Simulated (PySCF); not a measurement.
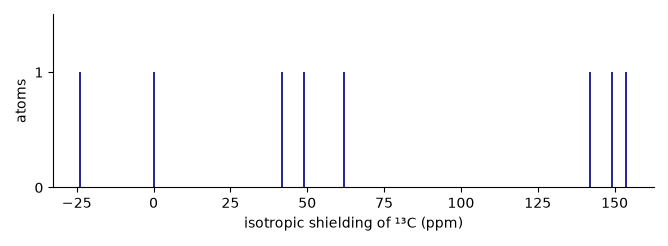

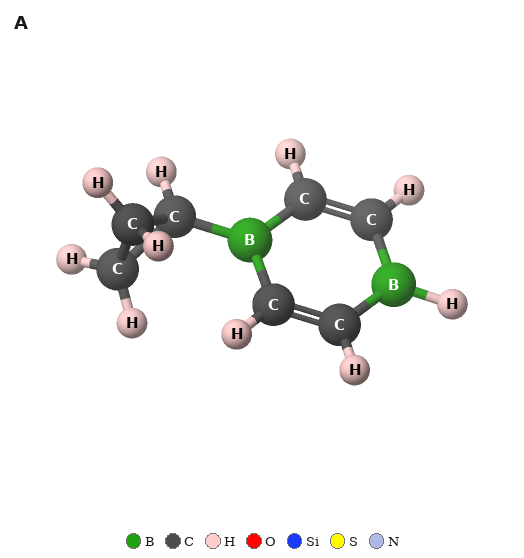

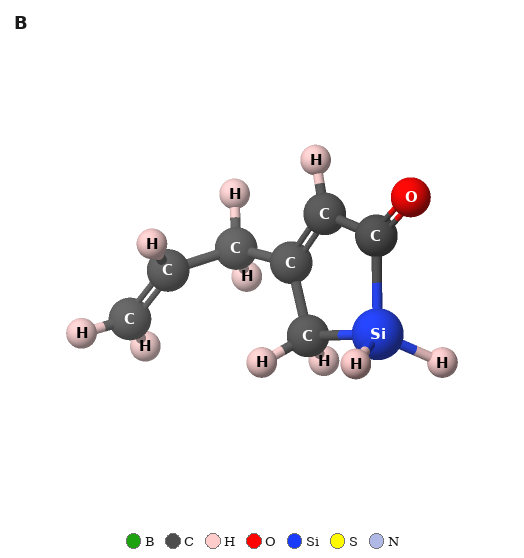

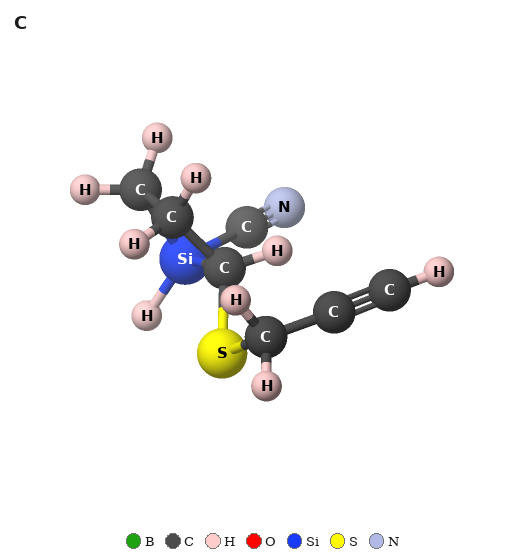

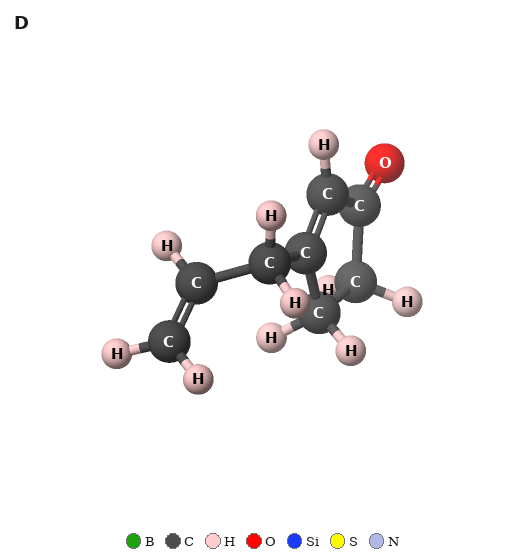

The sticks are computed shieldings of one of the molecules, for one fixed geometry (GFN2-xTB) with near-equal lines merged to their mean. Low shielding means a high chemical shift. Method: GIAO PBE0/pcSseg-1 NMR shielding, non-relativistic, gas phase (PySCF 2.14.0).

### Match the spectrum to a structure.

D, `C=CCC1=CC(=O)CC1`. Its 8 C atoms give lines at −23.8, 0.1, 41.7, 48.9, 61.8, 142.0, 149.1, 153.8 ppm.

The geometry is semi-empirical. Around Si such bond lengths and angles can be off by a tenth of an ångström or more and by several degrees, and values that hang on the shape move with them.

Cost: 4 timed runs behind this (PBE0/pcSseg-1 NMR shielding; inputs of 19 atoms) needed 28 to 52 s of wall time each, on one thread of Intel Xeon 6975P-C or Intel Xeon Platinum 8375C. The hosts were shared with other jobs.
